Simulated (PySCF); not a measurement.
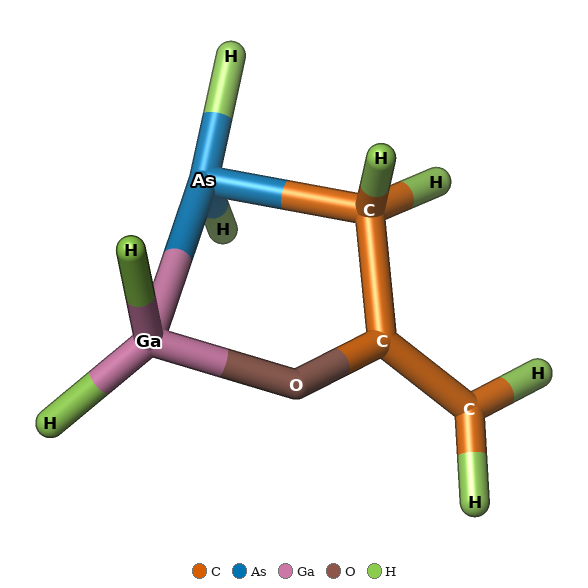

The geometry was computed by an optimisation with GFN2-xTB. No frequency run is at hand to confirm it as a minimum. Method: CAM-B3LYP/def2-SVPD, gas phase (PySCF 2.14.0). Excitations: vertical, linear response.

Question: Give the HOMO energy (Kohn–Sham orbital) at this level.

Answer: −7.64 eV.

Question: What is the mean static polarisability?

Answer: 102.0 bohr³.

Question: Give the dipole moment at this level.

Answer: 2.78 D.

Question: What is the brightest of the 8 lowest singlets?

Answer: 6.21 eV.

The geometry is semi-empirical. Around As, Ga such bond lengths and angles can be off by a tenth of an ångström or more and by several degrees, and values that hang on the shape move with them.

The TDDFT CAM-B3LYP/def2-SVPD run behind this (14 atoms in its input) took 64 s (wall time) on one thread of Arm Neoverse V2, with a peak memory of 1 GiB. The host was shared with other jobs.
